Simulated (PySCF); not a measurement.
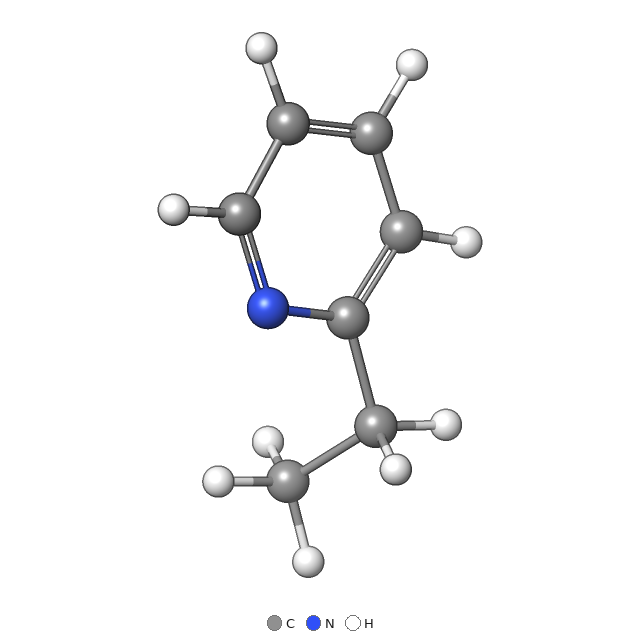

The picture shows a molecular structure as a ball-and-stick model.

The computed structure is the end point of a PBE0-D3(BJ)/def2-SVP optimisation. No frequency run is at hand to confirm it as a minimum.

> Which formula does it have?

C7H9N, 17 atoms: 7 carbon, 9 hydrogen and 1 nitrogen.

> Give the symmetry (Schoenflies symbol).

C1.

> How many bonds of each kind are drawn?

9 C–H, 6 C–C, 2 C–N.

> Give a SMILES string for it.

CCc1ccccn1

> Does it have rings?

Independent rings (smallest set): 1 of 6 members, 1 of them aromatic.

Timing: the PBE0-D3(BJ)/def2-SVP geometry optimisation behind this (17 atoms in its input) took 2.9 min of wall time on one thread (processor not recorded).
